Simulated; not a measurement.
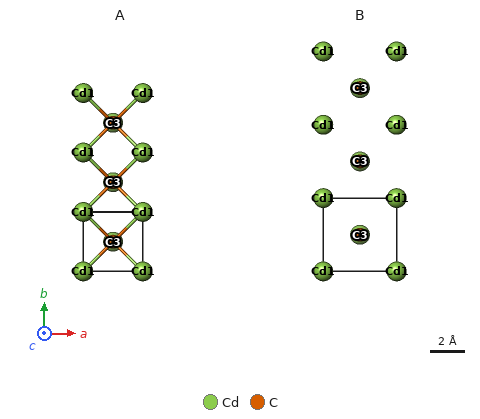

Two geometries of a crystal of CdC₂ (a generated structure, set up in I4/mmm) (coarse preliminary run), drawn at one scale. One is the start of a relaxation, the other its converged end. Style: ball-and-stick. Shown: the conventional cell (2 times the calculation's cell), repeated 1 × 3 × 1 with one cell outlined, along the c axis. Lengths and directions refer to the drawn axes.

These are results of DFT PBE, scalar-relativistic, plane waves, PAW, not measurements. Set-up: plane-wave cutoff 420 eV; k-point mesh 8 × 8 × 8; occupations gaussian; smearing width 0.1 eV; no spin polarisation; cell and atoms relaxed; force threshold 0.05 eV/Å; at most 80 steps.

Question: Which geometry has the lower energy?

Answer: Structure B is the relaxed one. The largest moves relative to the cell, 0.088 Å, are those of C atoms. Cd stays in place. The drawn cell changes as follows: a = b 3.567 → 4.398 Å (+23.3 %), c 5.904 → 5.446 Å (−7.8 %); the volume changes by +40.2 %. Some distances before and after: C–Cd 2.587 → 3.171 Å, C–Cd 2.374 → 2.101 Å, C–C 1.156 → 1.243 Å. The space group stays I4/mmm (No. 139). Over 9 accepted moves (11 points after the start) the energy falls by 409 meV per atom. The largest force component goes from 11 to 0.032 eV/Å. Pressure: 27.61 GPa at the start and 0.00 GPa at the end. The SCF was repeated twice at an unchanged geometry on a basis and grid sized afresh for the cell, which shifted the energy by 30.1 meV per atom at most.

Run time: a run of the PBE cell relaxation behind this (3 atoms in its input) took 25 s of wall time on one thread (processor not recorded). The program was a development build.
